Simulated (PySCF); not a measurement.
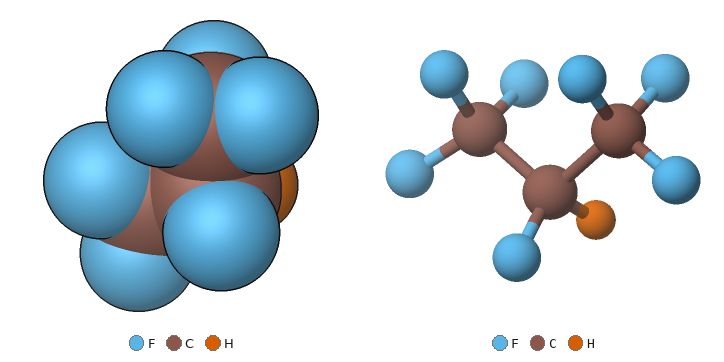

Both panels show the same species.

Geometry: a frame of a GFN2-xTB molecular-dynamics simulation, not a minimum.

What is the molecular formula?

Answer. C₃HF₇, 11 atoms: 3 carbon, 1 hydrogen and 7 fluorine.

Name functional groups in it.

Answer. Among them: C–F bond.

Write the SMILES.

Answer. FC(C(F)(F)F)C(F)(F)F

Does it have rings?

Answer. It has no ring.

How many bonds of each kind are drawn?

Answer. 7 C–F, 2 C–C, 1 C–H.

Time and hardware: the PBE0/pcSseg-1 NMR shielding run behind this (11 atoms in its input) took 58 s of wall time on one thread (processor not recorded).
